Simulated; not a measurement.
## Geometry relaxation, with input and output: AlInSbAs (part 1 of 2)

- system: AlInSbAs (4 atoms in the cell)
- method: DFT PBEsol, scalar-relativistic, plane waves, PAW, no spin polarisation

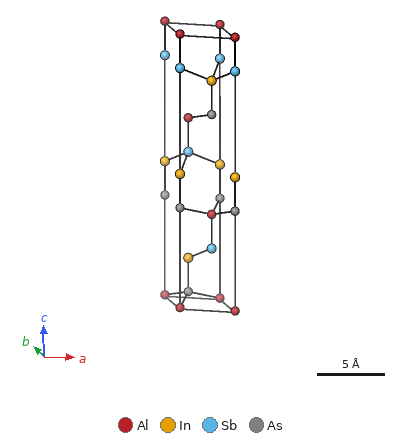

Fig. 1: The structure as given in the input (ball-and-stick view of the cell 3 times as large as that of the calculation, set on its symmetry axes, seen slightly off an axis). An atom can appear more than once, as a periodic image.

**Summary**

```tsv
quantity	value
outcome	converged
space group (tolerance 0.01 Å)	R3m (160)
electrons treated	46
free energy	−17271.6020 eV
Fermi energy	7.367 eV
gap on the k-point mesh	none (metallic)
pressure	0.00 GPa
final volume	113.87 Å³
largest force (length of the vector) at the end	0.003 eV/Å
final cell	a = 7.523 Å, b = 7.523 Å, c = 7.523 Å, α = 33.23°, β = 33.23°, γ = 33.23°
hardware	2 threads of Intel Xeon @ 2.50GHz (Skylake/Cascade Lake), 32 GiB of memory available, shared host
wall time	2.1 min (CPU time 4.1 min)
peak memory	0.86 GiB
```

**Input**
```yaml
crystal:
  lattice:
    - [2.1523957441, 1.2426862623, 7.1011461753]
    - [-2.1523957441, 1.2426862623, 7.1011461753]
    - [0.0, -2.4853725245, 7.1011461753]
  atoms:
    - { symbol: Al, position: [0.9945434986, 0.9945434986, 0.9945434986] }
    - { symbol: In, position: [0.5063046405, 0.5063046405, 0.5063046405] }
    - { symbol: Sb, position: [0.1191032183, 0.1191032183, 0.1191032183] }
    - { symbol: As, position: [0.6300486427, 0.6300486427, 0.6300486427] }
basis:
  ecutwfc: 420
kpoints:
  mp_grid: { grid: [12, 12, 12] }
hamiltonian:
  xc: pbesol
scf:
  occupations: { method: gaussian, width: 0.1 }
output:
  forces: true
  stress: true
  eigenvalues: true
  write_density: true
  write_potential: true
  elf: true
  volumetric_format: npy
relax:
  adjacent_minimum: "off"
  f_tol: 0.005
  max_steps: 80
  cell: { stress_tol: 0.05 }
```

Command:
```bash
dft run input.yaml --threads 2 --pin off --max-ram 6144MiB --backend cpu --events-out ev --progress --plain --runs-dir out
```

**The program's output**
```
basis.fft_grid_basis auto: the FFT boxes are laid along the combinations [[1, -1, 0], [0, 1, 0], [0, -1, 1]] of the cell's own vectors, 4.305, 7.524 and 4.305 Å long. The dense box has 30×54×30 points. Along the cell's own vectors, as sized, it would have 54×54×54, 3.24 times as many. Of the 6 symmetry operations that the crystal satisfies within crystal.symmetry.tolerance (time reversal apart; of a slab, those that keep its plane) the dense box along the cell's own vectors carries 6, and the one as laid loses 4 of those. basis.fft_grid_basis: typed keeps the cell's own vectors: state it where this run's energies or levels are differenced outside the engine with another run's, or held beside a run that keeps those vectors. Those combinations have planes normal to reciprocal vector 3, as the cell's own vectors have. Each planar average written beside output.write_density, output.write_potential has a row for each plane of the box: 30. The volumetric files lie along those combinations, not along the cell's own vectors: a cube or XSF file states them, and fields.json those of NumPy files.
Engine: dft, x86_64-unknown-linux-gnu
Pseudopotentials: kind: paw
Pseudopotential: Al, paw, valence charge 3, recommended cutoff 420 eV (normal), Al.paw
Pseudopotential: In, paw, valence charge 13, recommended cutoff 420 eV (normal), In.paw
Pseudopotential: Sb, paw, valence charge 15, recommended cutoff 420 eV (normal), Sb.paw
Pseudopotential: As, paw, valence charge 15, recommended cutoff 420 eV (normal), As.paw
Functional definition: PBEsol
  exchange = pbesol_x
  correlation = pbesol_c
Crystal: 4 atoms, lattice volume = 113.963 Å³
Basis set: ecut = 420 eV, 2225 PW (Γ), FFT grids on a1−a2, a2, −a2+a3, exchange–correlation on 60×108×60 points (8 copies of the dense FFT grid, shifted against one another)
Bands: 28, of which v1, the nominal top of the filled ones, is band 23 counted from 1 (22 counted from 0)
Symmetry: 6 space group operations
Space group: R3m (ITA 160), of the structure as read, at distance tolerance 4.8e-5 Å
k-points: 189 of 1728 (time reversal used)
Non-local potential: Al, projectors of the file, l = 0: 2, l = 1: 2, l = 2: 1
Non-local potential: In, projectors of the file, l = 0: 2, l = 1: 2, l = 2: 2, l = 3: 2
Non-local potential: Sb, projectors of the file, l = 0: 2, l = 1: 2, l = 2: 2, l = 3: 2
Non-local potential: As, projectors of the file, l = 0: 2, l = 1: 2, l = 2: 3, l = 3: 1
PAW form: soft (Blöchl's): semilocal exchange-correlation on the pseudo side does not see the compensation charge
PAW frozen core: Al, regenerated for the run's functional, and the local potential with it (the file was generated under x = pbe(κ = 0.804, μ = 0.2195149727645171), c = pbe(β = 0.06672455060314922))
PAW frozen core: In, regenerated for the run's functional, and the local potential with it (the file was generated under x = pbe(κ = 0.804, μ = 0.2195149727645171), c = pbe(β = 0.06672455060314922))
PAW frozen core: Sb, regenerated for the run's functional, and the local potential with it (the file was generated under x = pbe(κ = 0.804, μ = 0.2195149727645171), c = pbe(β = 0.06672455060314922))
PAW frozen core: As, regenerated for the run's functional, and the local potential with it (the file was generated under x = pbe(κ = 0.804, μ = 0.2195149727645171), c = pbe(β = 0.06672455060314922))
PAW one-centre angular grid: Al, 110 points (default); XC on 64 Gauss nodes
PAW one-centre angular grid: In, 590 points (default); XC on 64 Gauss nodes
PAW one-centre angular grid: Sb, 590 points (default); XC on 64 Gauss nodes
PAW one-centre angular grid: As, 590 points (default); XC on 64 Gauss nodes
Initial density: superposition of atomic densities (neutral atoms: chi_scale 0, normalization atom), corrected by the library's trained network
Initial wavefunctions: pseudopotential atomic-orbital guess
Functional: x = pbesol(κ = 0.804, μ = 0.12345679012345678), c = pbesol(β = 0.046)
SCF iter   1: F=—  HF=-17271.625191 eV  |F-HF|=—  |Δ(HF+E_count)|=         —  Δρ=4.12e-3  dr2=7.09e-2  ethr=1.77e-3  ⟨swp⟩=6.3  Hψ=24500  notcnv=0
preconditioner: auto → Resta (q_TF=auto, 2.345 Å⁻¹)  ε∞=3.4  [insulator: Δε(μ)=0.144 eV  Ē_g=11.562 eV  σ=0.100 eV  W_gap=0.56  n_scr=28 (ndim 8)  ℏωp=17.7 eV  f_vac=0.043  D(μ)=0.07/eV (n_scr^D=0)  ε∞_Penn≈3.4]
SCF iter   2: F=—  HF=-17271.605164 eV  |F-HF|=—  |Δ(HF+E_count)|=   2.00e-2  Δρ=1.97e-3  dr2=1.17e-2  ethr=1.54e-4  ⟨swp⟩=1.2  Hψ=6872  notcnv=0  defer=18
preconditioner: auto → Kerker (q_TF=auto, 2.345 Å⁻¹)  [metal: Δε(μ)=0.021 eV  Ē_g=11.535 eV  σ=0.100 eV  W_gap=0.12  n_scr=28 (ndim 8)  ℏωp=17.7 eV  f_vac=0.041  D(μ)=0.11/eV (n_scr^D=0)]
SCF iter   3: F=—  HF=-17271.602012 eV  |F-HF|=—  |Δ(HF+E_count)|=   3.15e-3  Δρ=6.95e-4  dr2=1.17e-3  ethr=2.54e-5  ⟨swp⟩=3.0  Hψ=9472  notcnv=0  defer=18
SCF iter   4: F=—  HF=-17271.601846 eV  |F-HF|=—  |Δ(HF+E_count)|=   1.66e-4  Δρ=3.98e-4  dr2=3.76e-4  ethr=2.54e-6  ⟨swp⟩=2.0  Hψ=9346  notcnv=0  defer=18
SCF iter   5: F=—  HF=-17271.601866 eV  |F-HF|=—  |Δ(HF+E_count)|=   1.96e-5  Δρ=1.33e-4  dr2=3.73e-5  ethr=8.17e-7  ⟨swp⟩=2.1  Hψ=6629  notcnv=0  defer=18
SCF iter   6: F=—  HF=-17271.601872 eV  |F-HF|=—  |Δ(HF+E_count)|=   6.27e-6  Δρ=5.75e-5  dr2=8.50e-6  ethr=8.11e-8  ⟨swp⟩=2.0  Hψ=9578  notcnv=0  defer=108
SCF iter   7: F=—  HF=-17271.601875 eV  |F-HF|=—  |Δ(HF+E_count)|=   2.88e-6  Δρ=1.95e-5  dr2=1.09e-6  ethr=1.85e-8  ⟨swp⟩=2.0  Hψ=9472  notcnv=0  defer=110
SCF iter   8: F=—  HF=-17271.601876 eV  |F-HF|=—  |Δ(HF+E_count)|=   5.23e-7  Δρ=6.26e-6  dr2=1.45e-7  ethr=2.36e-9  ⟨swp⟩=2.0  Hψ=6461  notcnv=0  defer=110
SCF iter   9: F=-17271.601876 eV  HF=-17271.601876 eV  |F-HF|=3.93e-9  |Δ(HF+E_count)|=   5.60e-8  Δρ=2.69e-6  dr2=2.63e-8  ethr=2.17e-10  ⟨swp⟩=13.5  Hψ=36796  notcnv=0
SCF 1 converged in 9 iterations: F = -17271.601876 eV  dr2 = 2.63e-8
  greatest PAW one-centre occupation: 0.999 electrons in one spin orbital (limit 2), on the As atom at site 3 (counted from 0), in its partial waves of l = 2
relax step   1: F+E_penalty+E_count = -17271.60187559 eV  Δ(F+E_penalty+E_count) = +0.000e0 eV  max|allowed force component| = 3.389e-2 eV/Å  Δτ_max = 0.0000 Å  P = -0.062 GPa  Ω = 113.963 Å³  (9 SCF iters, dr2 threshold 1.00e-7 eV, accepted)
Crystal: 4 atoms, lattice volume = 113.739 Å³
Initial density: handed on by an earlier stage of this run
Initial wavefunctions: those handed on with the density
iter 1 solved again at ethr=3.78e-7 eV; its pass at ethr=3.10e-3 eV (dr2=1.74e-4 eV) is discarded
SCF iter   1: F=—  HF=-17271.601896 eV  |F-HF|=—  |Δ(HF+E_count)|=         —  Δρ=3.33e-4  dr2=1.77e-4  ethr=3.78e-7  ⟨swp⟩=2.8  Hψ=26763  notcnv=0
preconditioner: auto → Kerker (q_TF=auto, 2.346 Å⁻¹)  [metal: Δε(μ)=0.018 eV  Ē_g=11.534 eV  σ=0.100 eV  W_gap=0.10  n_scr=28 (ndim 8)  ℏωp=17.8 eV  f_vac=0.033  D(μ)=0.14/eV (n_scr^D=0)]
SCF iter   2: F=—  HF=-17271.601870 eV  |F-HF|=—  |Δ(HF+E_count)|=   2.62e-5  Δρ=1.93e-4  dr2=8.69e-5  ethr=3.78e-7  ⟨swp⟩=1.0  Hψ=5292  notcnv=0
SCF iter   3: F=—  HF=-17271.601849 eV  |F-HF|=—  |Δ(HF+E_count)|=   2.14e-5  Δρ=4.76e-5  dr2=1.76e-5  ethr=1.89e-7  ⟨swp⟩=2.1  Hψ=6245  notcnv=0
SCF iter   4: F=—  HF=-17271.601845 eV  |F-HF|=—  |Δ(HF+E_count)|=   3.54e-6  Δρ=2.63e-5  dr2=4.47e-6  ethr=3.83e-8  ⟨swp⟩=2.0  Hψ=9548  notcnv=0
SCF iter   5: F=—  HF=-17271.601844 eV  |F-HF|=—  |Δ(HF+E_count)|=   1.54e-6  Δρ=1.57e-5  dr2=1.43e-6  ethr=9.71e-9  ⟨swp⟩=2.0  Hψ=9480  notcnv=0
SCF iter   6: F=—  HF=-17271.601843 eV  |F-HF|=—  |Δ(HF+E_count)|=   2.98e-7  Δρ=6.92e-6  dr2=1.34e-7  ethr=3.11e-9  ⟨swp⟩=2.1  Hψ=6352  notcnv=0
SCF iter   7: F=-17271.601843 eV  HF=-17271.601843 eV  |F-HF|=4.73e-9  |Δ(HF+E_count)|=   4.89e-9  Δρ=2.48e-6  dr2=1.93e-8  ethr=1.56e-10  ⟨swp⟩=8.7  Hψ=31013  notcnv=0
SCF 2 converged in 7 iterations: F = -17271.601843 eV  dr2 = 1.93e-8
relax step   2: F+E_penalty+E_count = -17271.60184341 eV  Δ(F+E_penalty+E_count) = +3.218e-5 eV  max|allowed force component| = 3.923e-2 eV/Å  Δτ_max = 0.0078 Å  P = +0.095 GPa  Ω = 113.739 Å³  energy of the carried Pulay correction = +4.247e-5 eV  (7 SCF iters, dr2 threshold 7.18e-8 eV, rejected (line search))
Crystal: 4 atoms, lattice volume = 113.870 Å³
iter 1 solved again at ethr=1.31e-7 eV; its pass at ethr=3.10e-3 eV (dr2=6.03e-5 eV) is discarded
SCF iter   1: F=—  HF=-17271.602050 eV  |F-HF|=—  |Δ(HF+E_count)|=         —  Δρ=2.11e-4  dr2=6.19e-5  ethr=1.31e-7  ⟨swp⟩=2.8  Hψ=26395  notcnv=0
preconditioner: auto → Kerker (q_TF=auto, 2.346 Å⁻¹)  [metal: Δε(μ)=0.018 eV  Ē_g=11.530 eV  σ=0.100 eV  W_gap=0.10  n_scr=28 (ndim 8)  ℏωp=17.7 eV  f_vac=0.034  D(μ)=0.15/eV (n_scr^D=0)]
SCF iter   2: F=—  HF=-17271.602039 eV  |F-HF|=—  |Δ(HF+E_count)|=   1.08e-5  Δρ=1.18e-4  dr2=2.97e-5  ethr=1.31e-7  ⟨swp⟩=1.0  Hψ=5292  notcnv=0
SCF iter   3: F=—  HF=-17271.602032 eV  |F-HF|=—  |Δ(HF+E_count)|=   7.34e-6  Δρ=2.87e-5  dr2=6.44e-6  ethr=6.46e-8  ⟨swp⟩=2.3  Hψ=6323  notcnv=0
SCF iter   4: F=—  HF=-17271.602031 eV  |F-HF|=—  |Δ(HF+E_count)|=   3.87e-7  Δρ=1.50e-5  dr2=1.44e-6  ethr=1.40e-8  ⟨swp⟩=2.0  Hψ=9561  notcnv=0
SCF iter   5: F=—  HF=-17271.602030 eV  |F-HF|=—  |Δ(HF+E_count)|=   1.34e-6  Δρ=9.04e-6  dr2=4.73e-7  ethr=3.13e-9  ⟨swp⟩=2.0  Hψ=9489  notcnv=0
SCF iter   6: F=—  HF=-17271.602030 eV  |F-HF|=—  |Δ(HF+E_count)|=   1.13e-7  Δρ=4.05e-6  dr2=4.35e-8  ethr=1.03e-9  ⟨swp⟩=2.0  Hψ=9643  notcnv=0
SCF iter   7: F=—  HF=-17271.602030 eV  |F-HF|=—  |Δ(HF+E_count)|=   3.15e-9  Δρ=1.45e-6  dr2=6.63e-9  ethr=9.45e-11  ⟨swp⟩=2.0  Hψ=6237  notcnv=0
SCF iter   8: F=—  HF=-17271.602030 eV  |F-HF|=—  |Δ(HF+E_count)|=   2.71e-9  Δρ=5.82e-7  dr2=9.29e-10  ethr=1.44e-11  ⟨swp⟩=2.0  Hψ=6739  notcnv=0
SCF iter   9: F=—  HF=-17271.602030 eV  |F-HF|=—  |Δ(HF+E_count)|=  4.37e-10  Δρ=2.33e-7  dr2=1.08e-10  ethr=2.02e-12  ⟨swp⟩=2.0  Hψ=7755  notcnv=0
SCF iter  10: F=-17271.602030 eV  HF=-17271.602030 eV  |F-HF|=0.00e0  |Δ(HF+E_count)|=  4.00e-11  Δρ=7.43e-8  dr2=1.39e-11  ethr=1.00e-12  ⟨swp⟩=6.3  Hψ=23513  notcnv=0
SCF 3 converged in 10 iterations: F = -17271.602030 eV  dr2 = 1.39e-11
relax step   3: F+E_penalty+E_count = -17271.60203000 eV  Δ(F+E_penalty+E_count) = -1.544e-4 eV  max|allowed force component| = 2.798e-3 eV/Å  Δτ_max = 0.0037 Å  P = +0.001 GPa  Ω = 113.870 Å³  energy of the carried Pulay correction = +1.767e-5 eV  (10 SCF iters, accepted)
Initial wavefunctions: pseudopotential atomic-orbital guess (no wavefunctions were taken with the density)
iter 1 solved again at ethr=3.70e-7 eV; its pass at ethr=3.10e-3 eV (dr2=1.70e-4 eV) is discarded
SCF iter   1: F=—  HF=-17271.602012 eV  |F-HF|=—  |Δ(HF+E_count)|=         —  Δρ=1.64e-6  dr2=3.23e-9  ethr=3.70e-7  ⟨swp⟩=3.0  Hψ=38307  notcnv=0
eigensolver tolerance schedule: the retry pair's looser diagonalisation over-reported the residual by 52629.36 of it (diagonalisation noise at an unbounded share of the residual, at the tolerance the schedule requests for it); recorded, not acted on — ethr = c·dr2/N_el stays at c = 1.0e-1
preconditioner: auto → Kerker (q_TF=auto, 2.346 Å⁻¹)  [metal: Δε(μ)=0.018 eV  Ē_g=11.528 eV  σ=0.100 eV  W_gap=0.10  n_scr=28 (ndim 8)  ℏωp=17.7 eV  f_vac=0.033  D(μ)=0.15/eV (n_scr^D=0)]
SCF iter   2: F=—  HF=-17271.602010 eV  |F-HF|=—  |Δ(HF+E_count)|=   1.43e-6  Δρ=8.23e-7  dr2=4.93e-10  ethr=7.02e-12  ⟨swp⟩=3.4  Hψ=13287  notcnv=0
SCF iter   3: F=—  HF=-17271.602010 eV  |F-HF|=—  |Δ(HF+E_count)|=  3.27e-11  Δρ=5.49e-7  dr2=2.46e-10  ethr=1.07e-12  ⟨swp⟩=1.0  Hψ=5292  notcnv=0
SCF iter   4: F=-17271.602010 eV  HF=-17271.602010 eV  |F-HF|=1.82e-11  |Δ(HF+E_count)|=  1.09e-11  Δρ=1.31e-7  dr2=2.84e-11  ethr=1.00e-12  ⟨swp⟩=6.0  Hψ=25401  notcnv=0
SCF 4 converged in 4 iterations: F = -17271.602010 eV  dr2 = 2.84e-11
relax step   4: F+E_penalty+E_count = -17271.60201008 eV  Δ(F+E_penalty+E_count) = +1.993e-5 eV  max|allowed force component| = 2.797e-3 eV/Å  Δτ_max = 0.0000 Å  P = +0.001 GPa  Ω = 113.870 Å³  stress off target by 8.56e-3 GPa  SCF on the basis re-selected at this cell (its energy is not comparable with the rows above)  (4 SCF iters)
```
